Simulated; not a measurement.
# How fast states decay through K2MgI2Cl2, part 2 of 2

A new crystal, K2MgI2Cl2: structure, gap and complex bands. It is built by putting I for part of the Cl in the K2MgCl4 structure of space group I4/mmm, with the volume rescaled by atomic radii. The parent structure comes from the Materials Project.

PBEsol DFT, plane waves, PAW files (the session's first sound run).

So far. Step 2 (Cell and atoms at rest): The largest force component on a free atom ends at 0.0022 eV/Å.

The structure was built from a prototype and need not be the compound's stable phase.

## 3. The bulk crystal and its band edges

The energy window and the wavevectors of the next steps follow from the band edges, so these are searched first, off the mesh as well.

input.yaml

```yaml
crystal:
  lattice:
    - [-2.4619547033, 2.8307060016, 8.4913913306]
    - [2.4619547033, -2.8307060016, 8.4913913306]
    - [2.4619547033, 2.8307060016, -8.4913913306]
  atoms:
    - { symbol: K, position: [0.6370258958, 0.6370258958, 0.0] }
    - { symbol: K, position: [0.3420231655, 0.3420231655, 0.0] }
    - { symbol: Mg, position: [0.0176735764, 0.0176735764, 0.0] }
    - { symbol: I, position: [0.835599887, 0.835599887, 0.0] }
    - { symbol: Cl, position: [0.159610187, 0.159610187, 0.0] }
    - { symbol: I, position: [0.4955865371, -0.0044134629, 0.5] }
    - { symbol: Cl, position: [0.0124807512, 0.5124807512, 0.5] }
kpoints:
  mp_grid: { grid: [6, 6, 6] }
  band_path: { path: [VBM, CBM], npoints: 30 }
scf:
  occupations: { method: fixed }
hamiltonian:
  xc: pbesol
output:
  eigenvalues: true
  write_potential: true
  write_density: true
  volumetric_format: npy
```

Started as:

```sh
> dft run input.yaml --threads 2 --pin off --max-ram 4096MiB --backend cpu --events-out ev --progress --plain --runs-dir out
```

Numbers of over 12 decimals in the logs are rounded to 6 here.

Output:

```text
[...]
Crystal: 7 atoms, lattice volume = 236.708 Å³
Basis set: ecut = 420 eV, 4685 PW (Γ), FFT grids on a1−a2, a2, a2+a3
Bands: 46, of which v1, the nominal top of the filled ones, is band 38 counted from 1 (37 counted from 0)
Symmetry: 4 space group operations
[...]
k-points: 46 of 216 (time reversal used)
[...]
SCF iter   1: F=—  HF=-21941.215043 eV  |F-HF|=—  |Δ(HF+E_count)|=         —  Δρ=2.59e-3  dr2=1.82e-2  ethr=1.77e-3  ⟨swp⟩=6.4  Hψ=7762  notcnv=0  defer=259
[...]
SCF iter   6: F=-21941.208666 eV  HF=-21941.208666 eV  |F-HF|=7.45e-8  |Δ(HF+E_count)|=   1.81e-6  Δρ=4.41e-6  dr2=7.85e-8  ethr=1.32e-10  ⟨swp⟩=18.3  Hψ=12558  notcnv=0
SCF 1 converged in 6 iterations: F = -21941.208666 eV  dr2 = 7.85e-8
[...]
NSCF: frozen V_eff on 46 k-points
[...]
SCF converged after 6 iterations
Free energy (F): -21941.208666 eV
[...]
Internal energy: -21941.208666 eV  (E = F + TS)
E sigma→0 (E₀):  -21941.208666 eV
Fermi energy:    2.782469 eV
[...]
--- Band table (eV; the first three rows and the last of 46) ---
  k-point 0: bands = [... 34 lower, 2.2240, 2.4220, 2.6478, 2.7473, 6.3233, 7.0867, 8.2977, 8.7755, ... 4 higher]
  k-point 1: bands = [... 34 lower, 2.0452, 2.4313, 2.5465, 2.6082, 7.0089, 7.6167, 8.6776, 8.8178, ... 4 higher]
  k-point 2: bands = [... 34 lower, 2.0842, 2.3971, 2.4464, 2.6949, 8.0960, 8.6040, 8.6295, 8.9370, ... 4 higher]
  k-point 45: bands = [... 34 lower, 2.0738, 2.2307, 2.5659, 2.7063, 6.4422, 7.7349, 7.9293, 8.0939, ... 4 higher]
```

Wall time 55 s (2 threads of Intel Xeon Platinum 8488C (Sapphire Rapids), shared host); peak memory 0.7 GiB.

Numbers from this step:

- free energy: -21941.2087 eV
- Fermi energy: 2.782 eV
- gap on the k-mesh: 3.541 eV
- gap on path: 3.541 eV, by band count; negative where bands overlap
- direct gap on path: 3.576 eV
- edge places on path: 0, 0.8456 1/A along the path

Electronic bands along the path, in eV, zero at the Fermi level (highest filled level under fixed occupations); v1 is the highest filled band, c1 the lowest empty one:

| point | v4 | v3 | v2 | v1 | c1 | c2 | c3 | c4 |
| --- | --- | --- | --- | --- | --- | --- | --- | --- |
| VBM | -0.45 | -0.44 | -0.28 | 0.00 | 5.31 | 5.47 | 5.93 | 6.28 |
| CBM | -0.56 | -0.36 | -0.13 | -0.04 | 3.54 | 4.30 | 5.52 | 5.99 |

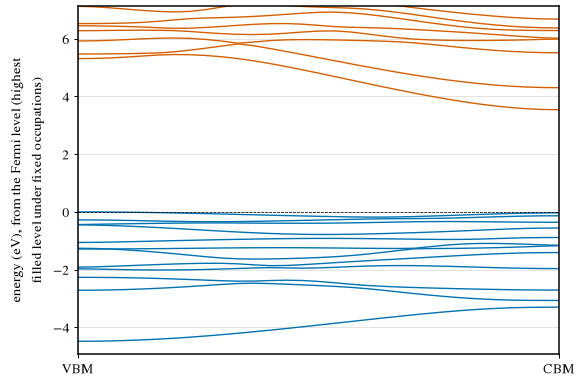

Electronic bands along the path; lines of filled and empty bands in two colours.

The searched edges give 3.54 eV, as on the mesh.

## 4. Decaying states in the gap

This step: PBEsol DFT, plane waves, PAW files; complex bands by layer matching along the plane's normal.

The same crystal is laid in a cell whose first two vectors span the (001) plane (indices of the standard conventional cell, whose axes can be ordered otherwise than in the bulk input). At fixed energy and wavevector in the plane the solver finds all kz, real and complex. A few wavevectors are listed, (0, 0), (-0.5, -0.5) and (0.5, 0) in units of the plane's reciprocal vectors; the slowest state needn't be among them.

input.yaml

```yaml
crystal:
  lattice:
    - [4.923909407, 0.0, 0.0]
    - [0.0, 5.661412003, 0.0]
    - [2.461954703, 2.830706002, 8.491391331]
  atoms:
    - { symbol: K, position: [0.3629741042, 0.3629741042, 0.2740517916] }
    - { symbol: K, position: [0.6579768345, 0.6579768345, 0.684046331] }
    - { symbol: Mg, position: [0.9823264236, 0.9823264236, 0.0353471528] }
    - { symbol: I, position: [0.164400113, 0.164400113, 0.671199774] }
    - { symbol: Cl, position: [0.840389813, 0.840389813, 0.319220374] }
    - { symbol: I, position: [0.0044134629, 0.5044134629, 0.9911730742] }
    - { symbol: Cl, position: [0.4875192488, 0.9875192488, 0.0249615024] }
kpoints:
  mp_grid: { grid: [6, 6, 6] }
scf:
  occupations: { method: fixed }
hamiltonian:
  xc: pbesol
output:
  eigenvalues: true
  transmission:
    leads: [[0, 0]]
    kpoints: [[0.0, 0.0], [-0.5, -0.5], [0.5, 0.0]]
    e_range: [-1.0, 4.54]
    de: 0.11
```

Output:

```text
[...]
Crystal: 7 atoms, lattice volume = 236.708 Å³
Basis set: ecut = 420 eV, 4685 PW (Γ)
Bands: 46, of which v1, the nominal top of the filled ones, is band 38 counted from 1 (37 counted from 0)
Symmetry: 4 space group operations
[...]
k-points: 46 of 216 (time reversal used)
[...]
SCF iter   1: F=—  HF=-21941.215045 eV  |F-HF|=—  |Δ(HF+E_count)|=         —  Δρ=2.58e-3  dr2=1.81e-2  ethr=1.77e-3  ⟨swp⟩=6.4  Hψ=7696  notcnv=0  defer=259
[...]
SCF iter   6: F=-21941.208666 eV  HF=-21941.208666 eV  |F-HF|=7.56e-8  |Δ(HF+E_count)|=   1.83e-6  Δρ=4.43e-6  dr2=7.98e-8  ethr=1.32e-10  ⟨swp⟩=18.5  Hψ=12589  notcnv=0
SCF 1 converged in 6 iterations: F = -21941.208666 eV  dr2 = 7.98e-8
[...]
transmission: 11 of 33 steps passed
transmission: 22 of 33 steps passed
transmission: 33 of 33 steps passed
SCF converged after 6 iterations
Free energy (F): -21941.208666 eV
[...]
Internal energy: -21941.208666 eV  (E = F + TS)
E sigma→0 (E₀):  -21941.208666 eV
Fermi energy:    2.782466 eV
[...]
--- Band table (eV; the first three rows and the last of 46) ---
  k-point 0: bands = [... 34 lower, 2.2240, 2.4220, 2.6478, 2.7473, 6.3233, 7.0868, 8.2977, 8.7755, ... 4 higher]
  k-point 1: bands = [... 34 lower, 2.2257, 2.3404, 2.6279, 2.7372, 6.3990, 7.1026, 8.2350, 8.6560, ... 4 higher]
  k-point 2: bands = [... 34 lower, 2.1684, 2.2290, 2.5870, 2.7166, 6.4561, 7.3327, 8.1232, 8.3586, ... 4 higher]
  k-point 45: bands = [... 34 lower, 2.3462, 2.3643, 2.4996, 2.7707, 8.1752, 8.3177, 8.5640, 8.7333, ... 4 higher]
--- Transmission ---
  basis      : 247 plane waves across, 11 finite elements along
  points     : 3, as listed
  energies   : 51 from -1.000000 to 4.500000 eV about the Fermi level, 0.110000 eV apart; the leads are filled to 1.770431 eV, and channels, transmission and decay are at 1.750000 eV
  crystal 0  : I2K2Cl2Mg1, at the sites [0, 0], period 8.4914 Å: whole cells are its period
    offset         : up to 0.0000 Å between an atom of the period and one for which it stands
    channels       : 0.000000e0 a spin
    conductance    : none, the energies end too early or step too widely for 300 K: set another output.transmission.e_range or a lower de, or, where they end at an eighth of basis.ecutwfc, a higher one
    slowest decay  : 0.3204 /Å at (0.0000, 0.0000)
```

Wall time 60 s (2 threads); peak memory 1 GiB.

Numbers from this step:

| Property | Result |
| --- | --- |
| level to which the leads are filled | 1.770 eV from the Fermi level |
| decay constant at the filling level, zone centre | 0.3204 Å⁻¹ |
| decay constant at the filling level, slowest listed point | 0.3204 Å⁻¹ |

K parallel (0, 0); values up to 1.5 1/Å, a degenerate pair printed once or twice; energies at which all values exceed this have no row. Im kz of the slowest decaying states against energy, zero at the highest filled level on the SCF mesh:

| energy (eV) | decay 1 (Å⁻¹) | decay 2 (Å⁻¹) | decay 3 (Å⁻¹) | decay 4 (Å⁻¹) |
| --- | --- | --- | --- | --- |
| -1.000 | 0.159 | 0.373 | 0.398 | 0.570 |
| -0.450 | 0.282 | 0.403 | 0.494 | 0.509 |
| -0.010 | 0.170 | 0.215 | 0.252 | 0.513 |
| 0.540 | 0.293 | 0.434 | 0.481 | 0.512 |
| 0.980 | 0.318 | 0.484 | 0.500 | 0.538 |
| 1.530 | 0.324 | 0.475 | 0.513 | 0.569 |
| 1.970 | 0.313 | 0.445 | 0.521 | 0.578 |
| 2.520 | 0.281 | 0.396 | 0.516 | 0.576 |
| 2.960 | 0.233 | 0.339 | 0.504 | 0.566 |
| 3.510 | 0.0677 | 0.204 | 0.477 | 0.545 |
| 3.950 | 0.145 | 0.448 | 0.496 | 0.520 |
| 4.500 | 0.212 | 0.398 | 0.399 | 0.449 |

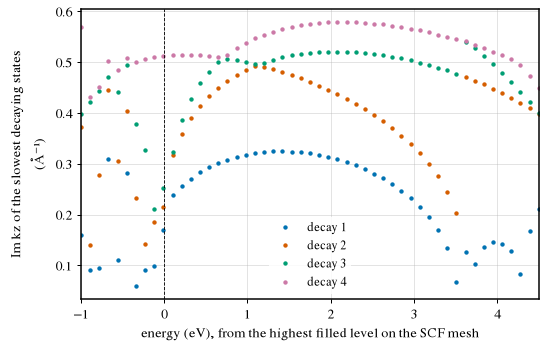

Im kz of the slowest decaying states, plotted against energy.

K parallel (-0.5, -0.5); values up to 1.5 1/Å, a degenerate pair printed once or twice; energies at which all values exceed this have no row. Table of Im kz of the slowest decaying states by energy, zero at the highest filled level on the SCF mesh:

| energy (eV) | decay 1 (Å⁻¹) | decay 2 (Å⁻¹) | decay 3 (Å⁻¹) | decay 4 (Å⁻¹) |
| --- | --- | --- | --- | --- |
| -1.000 | 0.104 | 0.479 | 1.03 | 1.23 |
| -0.450 | 0.0420 | 0.137 | 1.13 | 1.21 |
| -0.010 | 0.334 | 1.18 | 1.19 | 1.40 |
| 0.540 | 0.370 | 0.419 | 1.17 | 1.21 |
| 0.980 | 0.436 | 0.446 | 1.14 | 1.25 |
| 1.530 | 0.460 | 0.481 | 1.11 | 1.21 |
| 1.970 | 0.460 | 0.500 | 1.09 | 1.18 |
| 2.520 | 0.450 | 0.506 | 1.05 | 1.14 |
| 2.960 | 0.434 | 0.500 | 1.02 | 1.09 |
| 3.510 | 0.402 | 0.477 | 0.993 | 1.01 |
| 3.950 | 0.366 | 0.445 | 0.959 | 0.959 |
| 4.500 | 0.300 | 0.382 | 0.873 | 0.902 |

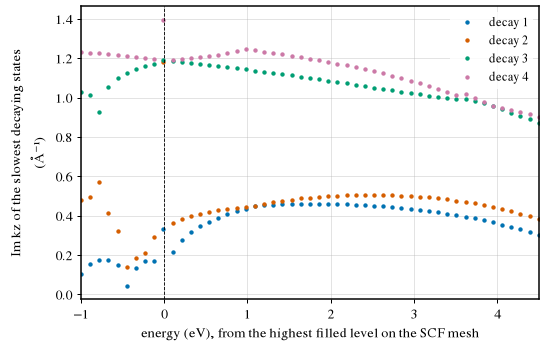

Im kz of the slowest decaying states against energy.

K parallel (0.5, 0); values up to 1.5 1/Å, a degenerate pair printed once or twice; energies at which all values exceed this have no row. The Im kz of the slowest decaying states by energy, zero at the highest filled level on the SCF mesh:

| energy (eV) | decay 1 (Å⁻¹) | decay 2 (Å⁻¹) | decay 3 (Å⁻¹) | decay 4 (Å⁻¹) |
| --- | --- | --- | --- | --- |
| -1.000 | 0.120 | 0.619 | 0.667 | 1.21 |
| -0.450 | 0.153 | 0.600 | 0.753 | 1.15 |
| -0.010 | 0.413 | 0.681 | 0.819 | 1.04 |
| 0.540 | 0.549 | 0.753 | 0.761 | 1.07 |
| 0.980 | 0.593 | 0.720 | 0.793 | 1.09 |
| 1.530 | 0.629 | 0.693 | 0.818 | 1.08 |
| 1.970 | 0.663 | 0.830 | 1.06 | 1.25 |
| 2.520 | 0.669 | 0.842 | 1.05 | 1.13 |
| 2.960 | 0.656 | 0.740 | 0.853 | 0.936 |
| 3.510 | 0.591 | 0.600 | 0.887 | 0.938 |
| 3.950 | 0.529 | 0.555 | 0.905 | 0.952 |
| 4.500 | 0.449 | 0.483 | 0.790 | 0.856 |

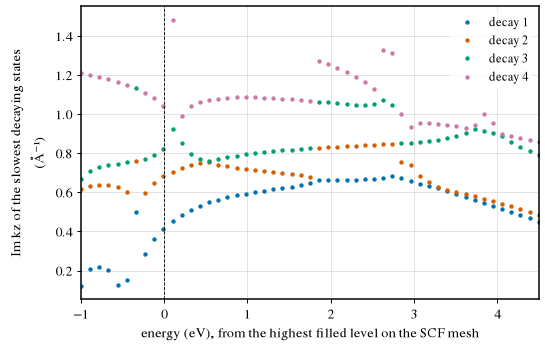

Im kz of the slowest decaying states against energy.

At the listed wavevectors the last open channel is at -0.01 eV and the next at +3.62 eV on the grid. At +1.75 eV, the grid energy nearest the filling level (the middle of the gap on the SCF mesh), the slowest state at the listed wavevectors decays with κ = 0.320 Å⁻¹, its amplitude falling by e over 3.1 Å. Through 1 nm of this crystal that state's transmission falls by exp(−2 × 0.320 Å⁻¹ × 10 Å) = 0.0016.

## 5. Band edges at another level, cutoff 1142.88 eV

This step: PBEsol DFT, plane waves, norm-conserving files.

The edges again with norm-conserving files, at the same atoms. Against that run the cutoff is 1143 eV against 420.

input.yaml

```yaml
crystal:
  lattice:
    - [-2.4619547033, 2.8307060016, 8.4913913306]
    - [2.4619547033, -2.8307060016, 8.4913913306]
    - [2.4619547033, 2.8307060016, -8.4913913306]
  atoms:
    - { symbol: K, position: [0.6370258958, 0.6370258958, 0.0] }
    - { symbol: K, position: [0.3420231655, 0.3420231655, 0.0] }
    - { symbol: Mg, position: [0.0176735764, 0.0176735764, 0.0] }
    - { symbol: I, position: [0.835599887, 0.835599887, 0.0] }
    - { symbol: Cl, position: [0.159610187, 0.159610187, 0.0] }
    - { symbol: I, position: [0.4955865371, -0.0044134629, 0.5] }
    - { symbol: Cl, position: [0.0124807512, 0.5124807512, 0.5] }
kpoints:
  mp_grid: { grid: [6, 6, 6] }
  band_path: { path: [VBM, CBM], npoints: 30 }
scf:
  occupations: { method: fixed }
hamiltonian:
  xc: pbesol
  pseudopotentials: { kind: nc }
output:
  eigenvalues: true
```

Output:

```text
[...]
Crystal: 7 atoms, lattice volume = 236.708 Å³
Basis set: ecut = 1142.878222 eV, 20773 PW (Γ), FFT grids on a1+a3, a2+a3, a3
Bands: 35, of which v1, the nominal top of the filled ones, is band 28 counted from 1 (27 counted from 0)
Symmetry: 4 space group operations
[...]
k-points: 46 of 216 (time reversal used)
[...]
SCF iter   1: F=—  HF=-4855.109050 eV  |F-HF|=—  |Δ(HF+E_count)|=         —  Δρ=4.14e-2  dr2=6.29e0  ethr=3.10e-3  ⟨swp⟩=9.3  Hψ=7859  notcnv=0  defer=232
[...]
SCF iter   9: F=-4852.367439 eV  HF=-4852.367439 eV  |F-HF|=8.23e-9  |Δ(HF+E_count)|=   4.98e-7  Δρ=2.28e-6  dr2=1.79e-8  ethr=1.79e-10  ⟨swp⟩=24.9  Hψ=13431  notcnv=0
SCF 1 converged in 9 iterations: F = -4852.367439 eV  dr2 = 1.79e-8
[...]
SCF converged after 9 iterations
Free energy (F): -4852.367439 eV
[...]
Internal energy: -4852.367439 eV  (E = F + TS)
E sigma→0 (E₀):  -4852.367439 eV
Fermi energy:    2.118320 eV
[...]
--- Band table (eV; the first three rows and the last of 46) ---
  k-point 0: bands = [... 24 lower, 1.5595, 1.7580, 1.9840, 2.0829, 5.6549, 6.4195, 7.6315, 8.1131, ... 3 higher]
  k-point 1: bands = [... 24 lower, 1.3809, 1.7678, 1.8825, 1.9441, 6.3404, 6.9498, 8.0135, 8.1528, ... 3 higher]
  k-point 2: bands = [... 24 lower, 1.4206, 1.7329, 1.7834, 2.0309, 7.4277, 7.9379, 7.9638, 8.2723, ... 3 higher]
  k-point 45: bands = [... 24 lower, 1.4102, 1.5662, 1.9021, 2.0420, 5.7734, 7.0677, 7.2631, 7.4279, ... 3 higher]
```

Wall time 4 min (2 threads); peak memory 1.4 GiB.

This step gave:

| Item | Value |
| --- | --- |
| free energy | -4852.3674 eV |
| Fermi energy | 2.118 eV |
| gap on the k-mesh | 3.537 eV |
| gap on path | 3.537 eV, by band count; negative where bands overlap |
| direct gap on path | 3.572 eV |

Electronic bands along the path, in eV, zero at the Fermi level (highest filled level under fixed occupations); v1 is the highest filled band, c1 the lowest empty one:

| point | v4 | v3 | v2 | v1 | c1 | c2 | c3 | c4 |
| --- | --- | --- | --- | --- | --- | --- | --- | --- |
| VBM | -0.45 | -0.44 | -0.28 | 0.00 | 5.31 | 5.47 | 5.92 | 6.28 |
| CBM | -0.56 | -0.36 | -0.13 | -0.04 | 3.54 | 4.30 | 5.51 | 5.99 |

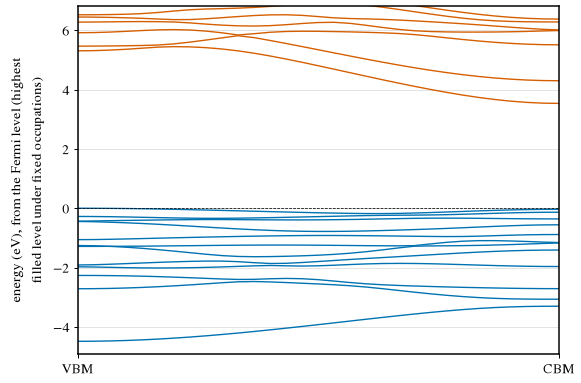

Electronic bands along the path; lines of filled and empty bands in two colours.

The searched edges give 3.54 eV, as on the mesh.

## 6. Complex bands at another level

This step: PBEsol DFT, plane waves, norm-conserving files; complex bands by layer matching along the plane's normal.

The complex bands at that level, over its own gap, at (0, 0) and (-0.5, -0.5).

input.yaml

```yaml
crystal:
  lattice:
    - [4.923909407, 0.0, 0.0]
    - [0.0, 5.661412003, 0.0]
    - [2.461954703, 2.830706002, 8.491391331]
  atoms:
    - { symbol: K, position: [0.3629741042, 0.3629741042, 0.2740517916] }
    - { symbol: K, position: [0.6579768345, 0.6579768345, 0.684046331] }
    - { symbol: Mg, position: [0.9823264236, 0.9823264236, 0.0353471528] }
    - { symbol: I, position: [0.164400113, 0.164400113, 0.671199774] }
    - { symbol: Cl, position: [0.840389813, 0.840389813, 0.319220374] }
    - { symbol: I, position: [0.0044134629, 0.5044134629, 0.9911730742] }
    - { symbol: Cl, position: [0.4875192488, 0.9875192488, 0.0249615024] }
kpoints:
  mp_grid: { grid: [6, 6, 6] }
scf:
  occupations: { method: fixed }
hamiltonian:
  xc: pbesol
  pseudopotentials: { kind: nc }
output:
  eigenvalues: true
  transmission:
    leads: [[0, 0]]
    kpoints: [[0.0, 0.0], [-0.5, -0.5]]
    e_range: [-1.0, 4.54]
    de: 0.11
```

Output:

```text
Engine: dft, x86_64-unknown-linux-gnu
Pseudopotentials: kind: nc
Pseudopotential: K, nc, valence charge 9, recommended cutoff 1006.821291 eV (normal), K.nc.paw (PseudoDojo's, or run here from an input of PseudoDojo's: the run reads no file of this project's for it)
Pseudopotential: Mg, nc, valence charge 10, recommended cutoff 1142.878222 eV (normal), Mg.nc.paw (PseudoDojo's, or run here from an input of PseudoDojo's: the run reads no file of this project's for it)
Pseudopotential: I, nc, valence charge 7, recommended cutoff 952.398519 eV (normal), I.nc.paw (PseudoDojo's, or run here from an input of PseudoDojo's: the run reads no file of this project's for it)
Pseudopotential: Cl, nc, valence charge 7, recommended cutoff 789.130201 eV (normal), Cl.nc.paw (PseudoDojo's, or run here from an input of PseudoDojo's: the run reads no file of this project's for it)
Functional definition: PBEsol
  exchange = pbesol_x
  correlation = pbesol_c
Error: memory limit exceeded: the `transmission` phase of `transmission` needs 6.62 GiB against the run's memory maximum of 4.00 GiB; largest carriers: transmission 6.22 GiB, unmodelled-tail allowance 0.30 GiB, source scf tables 0.10 GiB, source scf state 0.00 GiB; the layers of output.transmission grow with the square of the cell's cross-section: a lower cutoff or a narrower output.transmission.e_range takes less, and so, most of all in a narrow cell, does a wider de; where no e_range is typed, a fill by count is planned with a gap of 40 thermal energies
with nothing else changed it takes a maximum of at least 6.62 GiB, with nothing to spare, and 7.29 GiB leaves up to a tenth: --max-ram 7.29GiB where that set the maximum, else more of the term that did, and with no share typed, where 7.29 GiB is over 0.88 of the host's memory or its container's limit, a share of 0.88 or more that holds the maximum too (--max-ram-frac F), where one does; The budget is ten elevenths of [...]
`transmission` follows the SCF: where the deck gives it k-points, a mesh or a band count of its own, those are what to reduce (not on a resume, whose deck is fixed)
```

The job ended after 0.42 s (2 threads; peak memory 0.26 GiB).

The program refused the input before any cycle.

The program's message: “Error: memory limit exceeded: the `transmission` phase of `transmission` needs 6.62 GiB against the run's memory maximum of 4.00 GiB; largest carriers: transmission 6.22 GiB, unmodelled-tail allowance …”

## 7. The same cell, other settings

This step: PBEsol DFT, plane waves, PAW files; complex bands by layer matching along the plane's normal; changed: output.transmission.e_range = [1, -1], scf.max_iter = 100.

This run repeats an earlier one, its twin (the complex run, plane (001)), with two settings changed (output.transmission.e_range, scf.max_iter; files written aside). The setting was drawn as a possible misstep, on purpose. Where the input is shown as a difference, that is against the step before, not the twin.

input.yaml, as its differences from that of step 6:

```diff
@@ -17,5 +17,5 @@
   occupations: { method: fixed }
+  max_iter: 100
 hamiltonian:
   xc: pbesol
-  pseudopotentials: { kind: nc }
 output:
@@ -24,4 +24,4 @@
     leads: [[0, 0]]
-    kpoints: [[0.0, 0.0], [-0.5, -0.5]]
-    e_range: [-1.0, 4.54]
+    kpoints: [[0.0, 0.0], [-0.5, -0.5], [0.5, 0.0]]
+    e_range: [1, -1]
     de: 0.11
```

Output:

```text
Error: invalid value for `output.transmission.e_range`: [1, -1] eV must be finite with min < max
```

Elapsed: 0.14 s, on 2 threads; peak memory 0.095 GiB.

The input was rejected at the start.

The program's message: “Error: invalid value for `output.transmission.e_range`: [1, -1] eV must be finite with min < max”

The change that led to it: output.transmission.e_range = [1, -1].

## 8. Summary of results

```yaml
band_gap: 3.54 eV
least_decay_constant_at_mid_gap_normal_to_001: 0.320 Å⁻¹
```

With PBEsol, the slowest decay at the wavevectors tried is κ = 0.320 Å⁻¹, normal to (001). Through such a film the transmission near mid-gap falls as exp(−2κd), a factor of ten every 3.6 Å. A free electron under a barrier of half the gap would need a mass of 0.22 mₑ to decay at this rate. The compound is made up by substitution; its stability against other phases and against distortions of the cell's symmetry was not tested. A semilocal functional narrows gaps, while spin-orbit coupling, left out here, narrows them in compounds of heavy elements, so the error in κ can go either way.

[Logs are printed without paths, hosts, clocks, repeated set-up lines and the standing remarks that a program may print on its own settings, such as how far it seeks lower states.]

[Hosts, paths, dates, database ids (printed as entryN), source tags and the programs' standing remarks are cut or masked in the printed files.]

[New means built here by substitution; the compound itself may be known and measured.]
